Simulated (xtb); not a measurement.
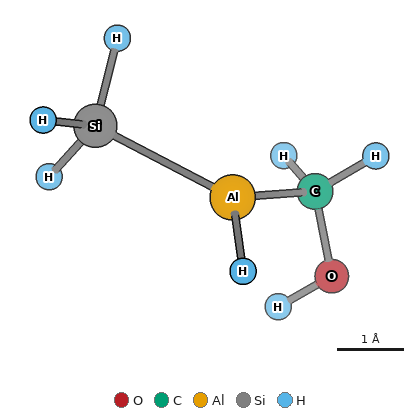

Figure 1. The structure (ball-and-stick view, seen at a tilt). Sticks mark near contacts. Bond lengths as drawn: Al–C 2.00 Å, Al–H 1.60 Å, Al–Si 2.37 Å, C–H 1.10 to 1.12 Å, C–O 1.39 Å, H–O 0.99 Å and H–Si 1.46 to 1.48 Å.

# Property calculation of CH7AlOSi

- system: CH7AlOSi, SMILES O[CH2][AlH][SiH3]
- method: GFN2-xTB (xtb 6.7.1)

## The input
```python
from pathlib import Path
import subprocess as sp
from rdkit import Chem
from rdkit.Chem import AllChem

smiles = "O[CH2][AlH][SiH3]"
molecule = Chem.AddHs(Chem.MolFromSmiles(smiles))
params = AllChem.ETKDGv3()
params.randomSeed = 357
AllChem.EmbedMolecule(molecule, params)
Path("mol.xyz").write_text(Chem.MolToXYZBlock(molecule))

cmd = ["xtb", "mol.xyz", "--vfukui", "--molden", "--wbo", "--chrg", "0", "--gfn2"]
with open("xtb.out", "w") as log:
    sp.run(cmd, stdout=log, stderr=sp.DEVNULL)
print(open("xtb.out").read())
```

## File mol.xyz
```
11

O     -2.361551   -0.360879   -0.784608
C     -1.602525   -0.118968    0.355515
Al    -0.002440    0.986698   -0.124875
Si     2.081455   -0.073611    0.260308
H     -1.874061   -0.873767   -1.474921
H     -2.185632    0.365286    1.151925
H     -1.293626   -1.130074    0.726857
H     -0.111447    2.213531   -1.143716
H      2.144605   -1.207924   -0.687176
H      1.992653   -0.630966    1.627633
H      3.212571    0.830673    0.093058
```

Run on 1 thread of Arm Neoverse V2, 24 GiB of memory available, shared host.

Command:
```bash
python calc.py
```

## What the program printed
```
* xtb version 6.7.1
   ID    Z sym.   atoms
    1    8 O      1
    2    6 C      2
    3   13 Al     3
    4   14 Si     4
    5    1 H      5-11

           -------------------------------------------------
          |                Calculation Setup                |
           -------------------------------------------------

          program call               : xtb mol.xyz --vfukui --molden --wbo --chrg 0 --gfn2
          coordinate file            : mol.xyz
          omp threads                :                     1

           -------------------------------------------------
          |                 G F N 2 - x T B                 |
           -------------------------------------------------

      * Hamiltonian:
        H0-scaling (s, p, d)           1.850000    2.230000    2.230000
        zeta-weighting                 0.500000
      * Dispersion:
        s8                             2.700000
        a1                             0.520000
        a2                             5.000000
        s9                             5.000000
      * Repulsion:
        kExp                           1.500000    1.000000
        rExp                           1.000000
      * Coulomb:
        alpha                          2.000000
        third order                    shell-resolved
        anisotropic                    true
        a3                             3.000000
        a5                             4.000000
        cn-shift                       1.200000
        cn-exp                         4.000000
        max-rad                        5.000000

          ...................................................
          :                      SETUP                      :
          :.................................................:
          :  # basis functions                  35          :
          :  # atomic orbitals                  33          :
          :  # shells                           17          :
          :  # electrons                        24          :
          :  max. iterations                   250          :
          :  Hamiltonian                  GFN2-xTB          :
          :  restarted?                      false          :
          :  GBSA solvation                  false          :
          :  PC potential                    false          :
          :  electronic temp.          300.0000000     K    :
          :  accuracy                    1.0000000          :
          :  -> integral cutoff          0.2500000E+02      :
          :  -> integral neglect         0.1000000E-07      :
          :  -> SCF convergence          0.1000000E-05 Eh   :
          :  -> wf. convergence          0.1000000E-03 e    :
          :  Broyden damping             0.4000000          :
          :  net charge                          0          :
          :  unpaired electrons                  0          :
          ...................................................

 iter      E             dE          RMSdq      gap      omega  full diag
   1    -12.5136546 -0.125137E+02  0.140E+01    2.35       0.0  T
   2    -12.5788298 -0.651752E-01  0.759E+00    2.49       1.0  T
   3    -12.5747798  0.404997E-02  0.497E+00    2.45       1.0  T
   4    -12.5971686 -0.223887E-01  0.123E+00    2.87       1.0  T
   5    -12.5984687 -0.130012E-02  0.607E-01    2.85       1.0  T
   6    -12.5986422 -0.173530E-03  0.305E-01    2.79       1.0  T
   7    -12.5987334 -0.912031E-04  0.981E-02    2.82       1.0  T
   8    -12.5987432 -0.976889E-05  0.356E-02    2.81       1.0  T
   9    -12.5987434 -0.242051E-06  0.993E-03    2.81       3.0  T
  10    -12.5987435 -0.425264E-07  0.689E-03    2.81       4.4  T
  11    -12.5987435 -0.189952E-07  0.250E-03    2.81      12.0  T
  12    -12.5987435 -0.805843E-08  0.526E-04    2.81      57.3  T
  13    -12.5987435 -0.226459E-09  0.826E-05    2.81     365.0  T

   *** convergence criteria satisfied after 13 iterations ***

         #    Occupation            Energy/Eh            Energy/eV
      -------------------------------------------------------------
         1        2.0000           -0.7058015             -19.2058
       ...           ...                  ...                  ...
         6        2.0000           -0.5056948             -13.7607
         7        2.0000           -0.4606834             -12.5358
         8        2.0000           -0.4334167             -11.7939
         9        2.0000           -0.4310722             -11.7301
        10        2.0000           -0.4286008             -11.6628
        11        2.0000           -0.3725805             -10.1384
        12        2.0000           -0.3413215              -9.2878 (HOMO)
        13                         -0.2380916              -6.4788 (LUMO)
        14                         -0.2062792              -5.6131
        15                         -0.2033694              -5.5340
        16                         -0.1766460              -4.8068
        17                         -0.1654070              -4.5010
       ...                                ...                  ...
        33                          1.1690359              31.8111
      -------------------------------------------------------------
                  HL-Gap            0.1032298 Eh            2.8090 eV
             Fermi-level           -0.2897065 Eh           -7.8833 eV

 SCC (total)                   0 d,  0 h,  0 min,  0.005 sec
 SCC setup                      ...        0 min,  0.000 sec (  1.530%)
 Dispersion                     ...        0 min,  0.000 sec (  0.758%)
 classical contributions        ...        0 min,  0.000 sec (  0.146%)
 integral evaluation            ...        0 min,  0.001 sec ( 12.616%)
 iterations                     ...        0 min,  0.003 sec ( 60.809%)
 molecular gradient             ...        0 min,  0.001 sec ( 23.040%)
 printout                       ...        0 min,  0.000 sec (  0.873%)

         :::::::::::::::::::::::::::::::::::::::::::::::::::::
         ::                     SUMMARY                     ::
         :::::::::::::::::::::::::::::::::::::::::::::::::::::
         :: total energy             -12.499182209535 Eh    ::
         :: gradient norm              0.072689287708 Eh/a0 ::
         :: HOMO-LUMO gap              2.809027143075 eV    ::
         ::.................................................::
         :: SCC energy               -12.598733095810 Eh    ::
         :: -> isotropic ES            0.050223853625 Eh    ::
         :: -> anisotropic ES          0.005784765679 Eh    ::
         :: -> anisotropic XC         -0.003543197417 Eh    ::
         :: -> dispersion             -0.005596761739 Eh    ::
         :: repulsion energy           0.099550886275 Eh    ::
         :: add. restraining           0.000000000000 Eh    ::
         :: total charge               0.000000000000 e     ::
         :::::::::::::::::::::::::::::::::::::::::::::::::::::

Fukui index Calculation

Run single point for reduced species

 iter      E             dE          RMSdq      gap      omega  full diag
   1    -12.6538807 -0.126539E+02  0.912E+00    0.87       0.0  T
   2    -12.6002642  0.536166E-01  0.107E+01    0.52       1.0  T
   3    -12.7086978 -0.108434E+00  0.563E+00    0.38       1.0  T
   4    -12.5485724  0.160125E+00  0.921E+00    0.31       1.0  T
   5    -12.7053467 -0.156774E+00  0.338E+00    0.21       1.0  T
   6    -12.6314753  0.738715E-01  0.607E+00    0.13       1.0  T
   7    -12.6982769 -0.668016E-01  0.319E+00    0.47       1.0  T
   8    -12.7045687 -0.629184E-02  0.268E+00    0.35       1.0  T
   9    -12.7165727 -0.120040E-01  0.157E+00    0.13       1.0  T
  10    -12.7206145 -0.404188E-02  0.683E-01    0.08       1.0  T
  11    -12.7176037  0.301087E-02  0.124E+00    0.12       1.0  T
  12    -12.7214471 -0.384345E-02  0.379E-01    0.07       1.0  T
  13    -12.7214872 -0.400275E-04  0.296E-01    0.06       1.0  T
  14    -12.7156243  0.586283E-02  0.151E+00    0.13       1.0  T
  15    -12.7206660 -0.504169E-02  0.618E-01    0.09       1.0  T
  16    -12.7209644 -0.298418E-03  0.463E-01    0.08       1.0  T
  17    -12.7212345 -0.270062E-03  0.325E-01    0.05       1.0  T
  18    -12.7214919 -0.257412E-03  0.688E-02    0.06       1.0  T
  19    -12.7214934 -0.145616E-05  0.585E-02    0.06       1.0  T
  20    -12.7214957 -0.236602E-05  0.343E-02    0.06       1.0  T
  21    -12.7214972 -0.143329E-05  0.142E-02    0.06       2.1  T
  22    -12.7214973 -0.140169E-06  0.517E-03    0.06       5.8  T
  23    -12.7214974 -0.551648E-07  0.152E-03    0.06      19.8  T
  24    -12.7214974 -0.492597E-08  0.533E-04    0.06      56.6  T
  25    -12.7214974  0.898659E-10  0.502E-04    0.06      60.0  T
     SCC iter.                  ...        0 min,  0.005 sec
     gradient                   ...        0 min,  0.001 sec

Run single point for oxidized species

 iter      E             dE          RMSdq      gap      omega  full diag
   1    -12.1329066 -0.121329E+02  0.323E+00    2.81       0.0  T
   2    -12.1521917 -0.192851E-01  0.244E+00    2.87       1.0  T
   3    -12.1475416  0.465018E-02  0.165E+00    2.69       1.0  T
   4    -12.1420976  0.544394E-02  0.190E+00    2.89       1.0  T
   5    -12.1568332 -0.147356E-01  0.617E-01    2.84       1.0  T
   6    -12.1566354  0.197771E-03  0.363E-01    2.81       1.0  T
   7    -12.1571177 -0.482248E-03  0.193E-01    2.84       1.0  T
   8    -12.1571444 -0.267338E-04  0.764E-02    2.84       1.0  T
   9    -12.1571413  0.311198E-05  0.552E-02    2.84       1.0  T
  10    -12.1571459 -0.456986E-05  0.204E-02    2.83       1.5  T
  11    -12.1571468 -0.980331E-06  0.439E-03    2.84       6.9  T
  12    -12.1571469 -0.148030E-07  0.150E-03    2.84      20.1  T
  13    -12.1571469 -0.429011E-08  0.413E-04    2.84      73.1  T
  14    -12.1571469 -0.393751E-09  0.112E-04    2.84     268.6  T
     SCC iter.                  ...        0 min,  0.003 sec
     gradient                   ...        0 min,  0.001 sec

Fukui functions:
     #        f(+)     f(-)     f(0)
     1O       0.048    0.091    0.070
     2C      -0.019    0.021    0.001
     3Al      0.238    0.125    0.181
     4Si      0.094    0.110    0.102
     5H       0.021    0.048    0.035
     6H       0.080    0.087    0.083
     7H       0.084    0.088    0.086
     8H       0.130    0.089    0.110
     9H       0.095    0.107    0.101
    10H       0.111    0.115    0.113
    11H       0.119    0.120    0.119

           -------------------------------------------------
          |                Property Printout                |
           -------------------------------------------------

    * Orbital Energies and Occupations

         #    Occupation            Energy/Eh            Energy/eV
      -------------------------------------------------------------
         1        2.0000           -0.7058015             -19.2058
         2        2.0000           -0.6829643             -18.5844
         3        2.0000           -0.6059088             -16.4876
         4        2.0000           -0.5532916             -15.0558
         5        2.0000           -0.5103321             -13.8868
         6        2.0000           -0.5056948             -13.7607
         7        2.0000           -0.4606834             -12.5358
         8        2.0000           -0.4334167             -11.7939
         9        2.0000           -0.4310722             -11.7301
        10        2.0000           -0.4286008             -11.6628
        11        2.0000           -0.3725805             -10.1384
        12        2.0000           -0.3413215              -9.2878 (HOMO)
        13                         -0.2380916              -6.4788 (LUMO)
        14                         -0.2062792              -5.6131
        15                         -0.2033694              -5.5340
        16                         -0.1766460              -4.8068
        17                         -0.1654070              -4.5010
        18                         -0.1573156              -4.2808
        19                         -0.1340731              -3.6483
        20                         -0.1058410              -2.8801
        21                         -0.0778026              -2.1171
        22                          0.0282219               0.7680
        23                          0.0442140               1.2031
       ...                                ...                  ...
        33                          1.1690359              31.8111
      -------------------------------------------------------------
                  HL-Gap            0.1032298 Eh            2.8090 eV
             Fermi-level           -0.2897065 Eh           -7.8833 eV

     #   Z          covCN         q      C6AA      α(0)
     1   8          1.669    -0.420    21.241     6.222
     2   6          3.529    -0.040    22.562     6.983
     3  13          2.631     0.247    96.729    20.088
     4  14          3.660     0.350   101.217    19.284
     5   1          0.801     0.274     0.806     1.410
     6   1          0.923     0.054     2.267     2.355
     7   1          0.920     0.030     2.592     2.518
     8   1          0.867    -0.169     8.773     4.639
     9   1          0.914    -0.117     6.187     3.891
    10   1          0.914    -0.105     5.747     3.750
    11   1          0.920    -0.104     5.696     3.733

 Mol. C6AA /au·bohr⁶  :       1846.236433
 Mol. C8AA /au·bohr⁸  :      75021.791994
 Mol. α(0) /au        :         74.871480

Wiberg/Mayer (AO) data.
largest (>0.10) Wiberg bond orders for each atom

 ---------------------------------------------------------------------------
     #   Z sym  total        # sym  WBO       # sym  WBO       # sym  WBO
 ---------------------------------------------------------------------------
     1   8      2.011 --     2      0.968     5      0.908     3      0.112
     2   6      3.834 --     1      0.968     3      0.960     6      0.914
                             7      0.901
     3  13      3.288 --     2      0.960     4      0.933     8      0.889
                             1      0.112
     4  14      3.593 --     3      0.933    11      0.855     9      0.854
                            10      0.837
     5   1      0.925 --     1      0.908
     6   1      0.996 --     2      0.914
     7   1      0.999 --     2      0.901
     8   1      0.971 --     3      0.889
     9   1      0.986 --     4      0.854
    10   1      0.989 --     4      0.837
    11   1      0.987 --     4      0.855
 ---------------------------------------------------------------------------

Topologies differ in total number of bonds
Writing topology from bond orders to xtbtopo.mol

MOs/occ written to file <molden.input>

molecular dipole:
                 x           y           z       tot (Debye)
 q only:        0.642      -0.249       0.280
   full:        0.721      -0.404       0.295       2.230
molecular quadrupole (traceless):
                xx          xy          yy          xz          yz          zz
 q only:       -4.631       1.220       0.810      -1.044       3.362       3.821
  q+dip:       -5.605       2.005       2.033      -2.779       3.116       3.572
   full:       -6.778       2.389       1.117      -2.180       6.683       5.661

           -------------------------------------------------
          | TOTAL ENERGY              -12.499182209535 Eh   |
          | GRADIENT NORM               0.072689287708 Eh/α |
          | HOMO-LUMO GAP               2.809027143075 eV   |
           -------------------------------------------------

------------------------------------------------------------------------
------------------------------------------------------------------------
 total:
 *  cpu-time:     0 d,  0 h,  0 min,  0.023 sec
 * ratio c/w:     1.000 speedup
 SCF:
 *  cpu-time:     0 d,  0 h,  0 min,  0.005 sec
 * ratio c/w:     1.000 speedup
```

## Summary

| quantity | value |
| --- | --- |
| outcome | converged |
| electrons treated | 24 |
| total energy | −12.499182 hartree |
| dispersion energy | −0.005597 hartree |
| basis functions | 35 |
| HOMO | −9.29 eV |
| LUMO | −6.48 eV |
| dipole moment | 2.23 D |
| peak memory | 0.08 GiB |
